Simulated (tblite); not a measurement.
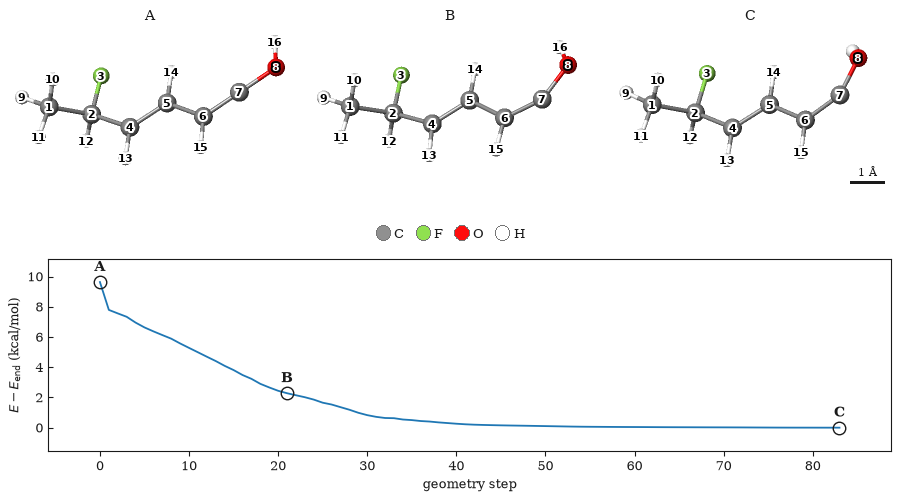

Frames of a relaxation of C$_{6}$H$_{8}$FO (multiplicity 2), marked on the history of the run. A ball-and-stick model, seen at a tilt.

The calculation used GFN2-xTB geometry optimisation, gas phase (tblite). 

Question: Describe the path.

Answer: The largest move after the best rigid fit is that of H16, 0.91 Å. By element the largest moves are H 0.91 Å, O 0.64 Å, C 0.35 Å, F 0.20 Å. Among the contacts that change: C7–O8 1.334 → 1.307 Å, C2–F3 1.360 → 1.385 Å, C6–C7 1.305 → 1.324 Å, C2–H12 1.085 → 1.101 Å. Bond angles that change, for instance: C6–C7–O8 179.6° → 136.3°, C7–O8–H16 109.9° → 114.7°, C5–C6–H15 119.7° → 116.6°. The energy falls by 9.63 kcal/mol in 83 geometry steps. From step 0 to 21: H16 moves most (0.54 Å), energy −7.36 kcal/mol. From step 21 to 83: O and H atoms move most (0.38 Å), energy −2.28 kcal/mol.

```
step  E − E(0), kcal/mol
   0                0.00
   1               -1.84
   2               -2.07
   3               -2.30
   4               -2.68
   5               -3.00
   6               -3.26
   7               -3.51
   8               -3.75
   9               -4.06
  10               -4.36
  14               -5.54
  18               -6.73
  22               -7.49
  25               -7.98
  29               -8.65
  33               -9.01
  37               -9.23
  41               -9.41
  45               -9.48
  48               -9.51
  52               -9.55
  56               -9.58
  60               -9.59
  64               -9.60
  68               -9.61
  71               -9.62
  75               -9.63
  79               -9.63
  83               -9.63
```

Time and hardware: the GFN2-xTB geometry optimisation behind this (16 atoms in its input) took 1.1 s of wall time on one thread of AMD EPYC, with a peak memory of 0.18 GiB. The host was shared, so the time is rough.
